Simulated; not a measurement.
## Geometry relaxation of Al$_{16}$BH$_{3}$ (part 3 of 3)

The same run, continued: Al$_{16}$BH$_{3}$ (slab, 20 atoms in the cell); DFT PBEsol, scalar-relativistic, plane waves, PAW, PAW set soft_1, no spin polarisation; cutoff 420 eV, 2×3×1 k-mesh, Gaussian smearing of 0.15 eV. The input holds or restrains some coordinates. It belongs to a series of runs on one base structure; here: end point B relaxed.

Geometry of the input (Å; fractional positions):
```
8.1000  0.0000  0.0000
0.0000  5.7276  0.0000
0.0000  0.0000  17.2957
Al 0.2500  0.2500  0.0578
Al 0.7500  0.2500  0.0578
Al 0.2500  0.7500  0.0578
Al 0.7500  0.7500  0.0578
Al 0.0000  0.0000  0.1406
Al 0.5000  0.0000  0.1406
Al 0.0000  0.5000  0.1406
Al 0.5000  0.5000  0.1406
Al 0.2500  0.2500  0.2234
Al 0.7500  0.2500  0.2234
Al 0.2500  0.7500  0.2234
Al 0.7500  0.7500  0.2234
Al 0.0000  0.0000  0.3062
Al 0.5000  0.0000  0.3062
Al 0.0000  0.5000  0.3062
Al 0.5000  0.5000  0.3062
B  0.5000  0.2500  0.3958
H  0.6667  0.6667  0.2987
H  0.4086  0.4126  0.4177
H  0.4461  0.0567  0.4177
```

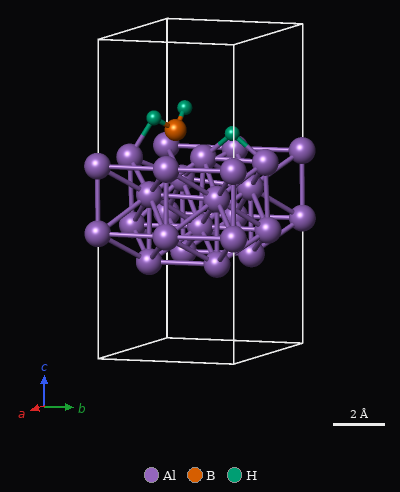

The geometry at step 12 of the log (ball-and-stick view of the cell of the calculation, with the vacuum cut short, seen slightly off an axis).

## Trajectory as extended XYZ, continued
```
20
Lattice="8.1000 0.0000 0.0000 0.0000 5.7276 0.0000 0.0000 0.0000 17.2957" Properties=species:S:1:pos:R:3:forces:R:3 step=8 energy=-8585.41778
Al    2.0250    1.4319    1.0000    0.2363   0.0834   0.1991
Al    6.0750    1.4319    1.0000   -0.1342   0.0423  -0.0650
Al    2.0250    4.2957    1.0000    0.2076  -0.1524  -0.0133
Al    6.0750    4.2957    1.0000   -0.1854  -0.0448  -0.0878
Al    0.0153   -0.0015    2.2806   -0.0027   0.0115  -0.0009
Al    4.0568   -0.0096    2.2595   -0.0023   0.0076  -0.0158
Al    0.0124    2.8653    2.2548   -0.0213  -0.0039  -0.0012
Al    4.0604    2.8528    2.2745   -0.0009  -0.0050  -0.0027
Al    2.0264    1.4010    3.7604    0.0570   0.0033   0.0886
Al    6.1321    1.4430    3.6757   -0.0045  -0.0010   0.0078
Al    2.0298    4.2304    3.6883    0.0231   0.0039   0.0043
Al    6.1494    4.3287    3.6721    0.0207   0.0010  -0.0280
Al    0.0236   -0.0170    5.0057   -0.0030   0.0069  -0.0007
Al    4.0201   -0.0096    4.9314    0.0071   0.0092  -0.0033
Al    0.0082    2.8615    4.9920   -0.0014   0.0030  -0.0061
Al    4.1387    2.8921    4.9593   -0.0019   0.0012   0.0552
B     3.5306    1.4595    6.3613   -0.1647   0.0862   0.0692
H     4.9372    4.3641    5.5919   -0.0166   0.0085   0.0904
H     2.6394    1.9032    7.0595    0.0316  -0.2433  -0.1582
H     4.2786    0.6408    6.9355   -0.0461   0.1830  -0.1307
20
Lattice="8.1000 0.0000 0.0000 0.0000 5.7276 0.0000 0.0000 0.0000 17.2957" Properties=species:S:1:pos:R:3:forces:R:3 step=9 energy=-8585.50175
Al    2.0250    1.4319    1.0000    0.2453   0.0733   0.2881
Al    6.0750    1.4319    1.0000   -0.1509   0.0462  -0.0536
Al    2.0250    4.2957    1.0000    0.1972  -0.1426  -0.0247
Al    6.0750    4.2957    1.0000   -0.1793  -0.0517  -0.1366
Al    0.0208    0.0068    2.2817    0.0190  -0.0057  -0.0057
Al    4.0568   -0.0060    2.2495   -0.0082  -0.0093  -0.0158
Al    0.0084    2.8636    2.2538   -0.0014   0.0192  -0.0086
Al    4.0603    2.8530    2.2756    0.0012   0.0158  -0.0166
Al    2.0581    1.4060    3.8059    0.0528  -0.0082   0.1041
Al    6.1289    1.4465    3.6792   -0.0141  -0.0011   0.0213
Al    2.0417    4.2349    3.6869   -0.0102   0.0187  -0.0327
Al    6.1610    4.3328    3.6571   -0.0029  -0.0088   0.0026
Al    0.0248   -0.0118    5.0053   -0.0073  -0.0005  -0.0065
Al    4.0421   -0.0108    4.9276    0.1184  -0.0811   0.0483
Al    0.0097    2.8661    4.9880   -0.0022   0.0102  -0.0054
Al    4.1487    2.9278    4.9744    0.0524   0.1027   0.0953
B     3.4493    1.4739    6.3043   -0.1770   0.0896  -0.0580
H     4.9155    4.3899    5.6788   -0.0920  -0.0186   0.0494
H     2.5048    1.7745    7.0015    0.0387  -0.1570  -0.1209
H     4.2900    0.7326    6.8596   -0.0808   0.1099  -0.1216
20
Lattice="8.1000 0.0000 0.0000 0.0000 5.7276 0.0000 0.0000 0.0000 17.2957" Properties=species:S:1:pos:R:3:forces:R:3 step=10 energy=-8585.62871
Al    2.0250    1.4319    1.0000    0.2867   0.0521   0.4237
Al    6.0750    1.4319    1.0000   -0.1634   0.0321  -0.0089
Al    2.0250    4.2957    1.0000    0.2069  -0.1052  -0.0805
Al    6.0750    4.2957    1.0000   -0.1544  -0.0356  -0.1855
Al    0.0345    0.0109    2.2813   -0.0398   0.0041   0.0018
Al    4.0557   -0.0080    2.2419    0.0059   0.0242  -0.0282
Al    0.0085    2.8702    2.2498   -0.0444  -0.0003   0.0065
Al    4.0615    2.8629    2.2722    0.0026  -0.0283  -0.0040
Al    2.1086    1.4039    3.8831    0.1385   0.0232   0.1657
Al    6.1239    1.4506    3.6883   -0.0031  -0.0023   0.0166
Al    2.0475    4.2470    3.6721    0.0332   0.0029   0.0444
Al    6.1729    4.3336    3.6454    0.0546  -0.0118  -0.0892
Al    0.0225   -0.0091    5.0018   -0.0190   0.0036  -0.0191
Al    4.1022   -0.0335    4.9363    0.0473   0.0919  -0.0031
Al    0.0123    2.8747    4.9820   -0.0002   0.0006  -0.0250
Al    4.1798    2.9941    4.9994   -0.0500  -0.1224   0.0066
B     3.3429    1.4991    6.1993   -0.2929   0.0215  -0.1760
H     4.8558    4.3957    5.7946   -0.0705   0.0675   0.2502
H     2.3706    1.6606    6.9140    0.1909  -0.1051  -0.1632
H     4.2563    0.8224    6.7414   -0.1294   0.0871  -0.1339
20
Lattice="8.1000 0.0000 0.0000 0.0000 5.7276 0.0000 0.0000 0.0000 17.2957" Properties=species:S:1:pos:R:3:forces:R:3 step=11 energy=-8585.76051
Al    2.0250    1.4319    1.0000    0.2789   0.0403   0.4960
Al    6.0750    1.4319    1.0000   -0.1697   0.0227  -0.0132
Al    2.0250    4.2957    1.0000    0.2013  -0.0806  -0.0398
Al    6.0750    4.2957    1.0000   -0.1789  -0.0275  -0.2805
Al    0.0335    0.0146    2.2782    0.0425  -0.0073   0.0055
Al    4.0583   -0.0031    2.2269   -0.0307  -0.0044  -0.0318
Al    0.0006    2.8725    2.2459    0.0445   0.0076   0.0052
Al    4.0634    2.8603    2.2677   -0.0269  -0.0006  -0.0263
Al    2.1581    1.4083    3.9375    0.0291   0.0251   0.0354
Al    6.1224    1.4518    3.6934    0.0049   0.0104  -0.0022
Al    2.0612    4.2538    3.6749   -0.0166   0.0247  -0.0171
Al    6.1910    4.3302    3.6154   -0.0356  -0.0188   0.0467
Al    0.0180   -0.0062    4.9915    0.0120  -0.0121  -0.0220
Al    4.1513   -0.0382    4.9301    0.1150  -0.0975   0.0947
Al    0.0160    2.8786    4.9694    0.0085   0.0130  -0.0179
Al    4.2002    3.0243    5.0099    0.0589   0.1023   0.0765
B     3.2450    1.5082    6.0884   -0.1482  -0.0785  -0.1227
H     4.7604    4.4161    5.9598   -0.1891   0.0091   0.0549
H     2.2959    1.5950    6.8421    0.1578  -0.0298  -0.1280
H     4.2025    0.8814    6.6283   -0.1607   0.1004  -0.1152
20
Lattice="8.1000 0.0000 0.0000 0.0000 5.7276 0.0000 0.0000 0.0000 17.2957" Properties=species:S:1:pos:R:3:forces:R:3 step=12 energy=-8585.81990
Al    2.0250    1.4319    1.0000    0.2815   0.0336   0.4842
Al    6.0750    1.4319    1.0000   -0.1530   0.0186   0.0200
Al    2.0250    4.2957    1.0000    0.2084  -0.0570  -0.1025
Al    6.0750    4.2957    1.0000   -0.1856  -0.0196  -0.1946
Al    0.0560    0.0119    2.2811   -0.0846   0.0131   0.0177
Al    4.0451   -0.0059    2.2097    0.0585   0.0373  -0.0034
Al    0.0216    2.8771    2.2483   -0.0706  -0.0222   0.0257
Al    4.0505    2.8626    2.2544    0.0583  -0.0248  -0.0158
Al    2.1814    1.4167    3.9421    0.0047   0.0060  -0.2004
Al    6.1275    1.4561    3.6911   -0.0032  -0.0052  -0.0100
Al    2.0612    4.2693    3.6633    0.0351   0.0038   0.0404
Al    6.1867    4.3232    3.6255    0.0580   0.0025  -0.0971
Al    0.0293   -0.0096    4.9779   -0.0154   0.0143   0.0085
Al    4.1966   -0.0669    4.9355   -0.0689   0.1343  -0.0340
Al    0.0264    2.8871    4.9580   -0.0033  -0.0107   0.0089
Al    4.2250    3.0607    5.0258   -0.0874  -0.1652   0.0001
B     3.1709    1.5033    5.9686    0.1086  -0.0503   0.1638
H     4.6109    4.4146    6.0853   -0.1345   0.0028   0.0473
H     2.2630    1.5648    6.7694    0.0712   0.0060  -0.0866
H     4.1522    0.9401    6.5338   -0.0781   0.0824  -0.0705
20
Lattice="8.1000 0.0000 0.0000 0.0000 5.7276 0.0000 0.0000 0.0000 17.2957" Properties=species:S:1:pos:R:3:forces:R:3 step=13 energy=-8585.85112
Al    2.0250    1.4319    1.0000    0.2324   0.0219   0.4391
Al    6.0750    1.4319    1.0000   -0.1191   0.0157  -0.0040
Al    2.0250    4.2957    1.0000    0.1765  -0.0393  -0.1138
Al    6.0750    4.2957    1.0000   -0.1714  -0.0164  -0.1756
Al    0.0424    0.0119    2.2825   -0.0207   0.0017   0.0118
Al    4.0519   -0.0028    2.1940    0.0280  -0.0023   0.0053
Al    0.0136    2.8736    2.2576   -0.0217  -0.0112   0.0122
Al    4.0562    2.8639    2.2309    0.0208   0.0134  -0.0131
Al    2.1583    1.4207    3.8796    0.0087   0.0064  -0.0915
Al    6.1168    1.4564    3.6900   -0.0103  -0.0037  -0.0136
Al    2.0467    4.2729    3.6515   -0.0283   0.0042  -0.0117
Al    6.1750    4.3284    3.6336    0.0332  -0.0025  -0.0786
Al    0.0211   -0.0013    4.9809    0.0098  -0.0003  -0.0114
Al    4.1599   -0.0662    4.9146   -0.0468  -0.0320   0.0316
Al    0.0172    2.8911    4.9640    0.0110  -0.0067  -0.0066
Al    4.1928    3.0509    4.9792   -0.0611   0.0090   0.0770
B     3.1342    1.5113    5.9250    0.0400  -0.0594   0.0839
H     4.4131    4.3932    6.1059   -0.0583   0.0544  -0.0745
H     2.2308    1.5793    6.7246    0.0281  -0.0025  -0.0247
H     4.1294    0.9764    6.4867   -0.0516   0.0489  -0.0436
20
Lattice="8.1000 0.0000 0.0000 0.0000 5.7276 0.0000 0.0000 0.0000 17.2957" Properties=species:S:1:pos:R:3:forces:R:3 step=14 energy=-8585.86191
Al    2.0250    1.4319    1.0000    0.2082   0.0173   0.3470
Al    6.0750    1.4319    1.0000   -0.1345   0.0225  -0.0374
Al    2.0250    4.2957    1.0000    0.1456  -0.0216  -0.1898
Al    6.0750    4.2957    1.0000   -0.1761  -0.0188  -0.2346
Al    0.0233    0.0128    2.2733    0.0194  -0.0091  -0.0215
Al    4.0551   -0.0030    2.1766   -0.0114   0.0078  -0.0017
Al   -0.0026    2.8666    2.2553    0.0154   0.0083  -0.0120
Al    4.0553    2.8779    2.2160    0.0013  -0.0059   0.0228
Al    2.1258    1.4338    3.8074    0.0161   0.0098   0.0370
Al    6.0817    1.4600    3.6865   -0.0309   0.0061   0.0285
Al    2.0022    4.2803    3.6241    0.0014   0.0130   0.0016
Al    6.1503    4.3305    3.6238   -0.0448  -0.0218   0.0855
Al    0.0084    0.0045    4.9625   -0.0211  -0.0110   0.0242
Al    4.0886   -0.0599    4.8809    0.0236  -0.0286  -0.0276
Al    0.0007    2.8900    4.9524   -0.0277   0.0105   0.0220
Al    4.1164    3.0646    4.9730    0.0046   0.0283  -0.0139
B     3.0597    1.5088    5.8908   -0.0123   0.0348   0.0093
H     4.2332    4.4266    6.0872    0.0266  -0.0529  -0.0101
H     2.1576    1.5571    6.6918    0.0290  -0.0058  -0.0058
H     4.0774    1.0091    6.4373   -0.0321   0.0171  -0.0230
20
Lattice="8.1000 0.0000 0.0000 0.0000 5.7276 0.0000 0.0000 0.0000 17.2957" Properties=species:S:1:pos:R:3:forces:R:3 step=15 energy=-8585.86145 accepted=F
Al    2.0250    1.4319    1.0000    0.1777   0.0263   0.4222
Al    6.0750    1.4319    1.0000   -0.1346   0.0346   0.0012
Al    2.0250    4.2957    1.0000    0.1287  -0.0268  -0.1438
Al    6.0750    4.2957    1.0000   -0.1788  -0.0302  -0.1772
Al    0.0181    0.0106    2.2806   -0.0065  -0.0007   0.0331
Al    4.0480    0.0003    2.1792   -0.0218   0.0101   0.0251
Al   -0.0049    2.8665    2.2716   -0.0014   0.0007   0.0235
Al    4.0483    2.8780    2.2239   -0.0368  -0.0061  -0.0030
Al    2.0841    1.4422    3.8430    0.0086  -0.0068  -0.0658
Al    6.0411    1.4599    3.6951    0.0564  -0.0181  -0.0298
Al    1.9699    4.2937    3.6358   -0.0118  -0.0158   0.0038
Al    6.1162    4.3204    3.6390    0.0444   0.0208  -0.0659
Al   -0.0497    0.0040    4.9842    0.0158   0.0065  -0.0369
Al    4.0605   -0.0684    4.8833   -0.0323   0.0246  -0.0061
Al   -0.0535    2.8964    4.9829    0.0192  -0.0083  -0.0495
Al    4.0799    3.0631    4.9599    0.0000   0.0100   0.0359
B     3.0461    1.5135    5.9019   -0.0192  -0.0450  -0.0237
H     4.2712    4.4075    6.0731   -0.0139   0.0138   0.0257
H     2.1683    1.5490    6.7270   -0.0202   0.0027   0.0030
H     4.0803    1.0225    6.4165    0.0267   0.0076   0.0283
20
Lattice="8.1000 0.0000 0.0000 0.0000 5.7276 0.0000 0.0000 0.0000 17.2957" Properties=species:S:1:pos:R:3:forces:R:3 step=16 energy=-8585.86496
Al    2.0250    1.4319    1.0000    0.1884   0.0244   0.3828
Al    6.0750    1.4319    1.0000   -0.1363   0.0309  -0.0102
Al    2.0250    4.2957    1.0000    0.1351  -0.0262  -0.1637
Al    6.0750    4.2957    1.0000   -0.1820  -0.0260  -0.1984
Al    0.0202    0.0115    2.2776    0.0058  -0.0034   0.0076
Al    4.0500   -0.0005    2.1782   -0.0065   0.0062   0.0104
Al   -0.0039    2.8668    2.2646    0.0092   0.0024   0.0059
Al    4.0505    2.8781    2.2223   -0.0079  -0.0045   0.0011
Al    2.1086    1.4384    3.8228   -0.0021  -0.0007  -0.0085
Al    6.0618    1.4593    3.6928    0.0113  -0.0041  -0.0090
Al    1.9854    4.2889    3.6304   -0.0081  -0.0072  -0.0005
Al    6.1329    4.3239    3.6324    0.0027   0.0003   0.0049
Al   -0.0204    0.0038    4.9743    0.0008   0.0009  -0.0091
Al    4.0764   -0.0666    4.8823   -0.0084   0.0028  -0.0079
Al   -0.0257    2.8934    4.9689   -0.0004  -0.0010  -0.0174
Al    4.0957    3.0637    4.9669    0.0048   0.0019   0.0132
B     3.0514    1.5080    5.8945   -0.0090  -0.0049  -0.0053
H     4.2504    4.4124    6.0827    0.0055  -0.0034   0.0055
H     2.1630    1.5476    6.7090   -0.0031   0.0001   0.0012
H     4.0789    1.0164    6.4260    0.0002   0.0115  -0.0025
```

## Key numbers

| quantity | value |
| --- | --- |
| outcome | converged under the restraints of the input |
| electrons treated | 54 |
| free energy | −8585.8650 eV |
| Fermi energy | −0.178 eV |
| final volume | 802.40 Å³ |
| largest force (length of the vector) at the end, held atoms and coordinates included | 0.427 eV/Å |
| hardware | 1 thread of Intel Xeon (Granite Rapids), 32 GiB of memory available, shared host |
| wall time | 82 s |
| peak memory | 0.76 GiB |

## Notes

The program warns: the PAW datasets were made with another functional.
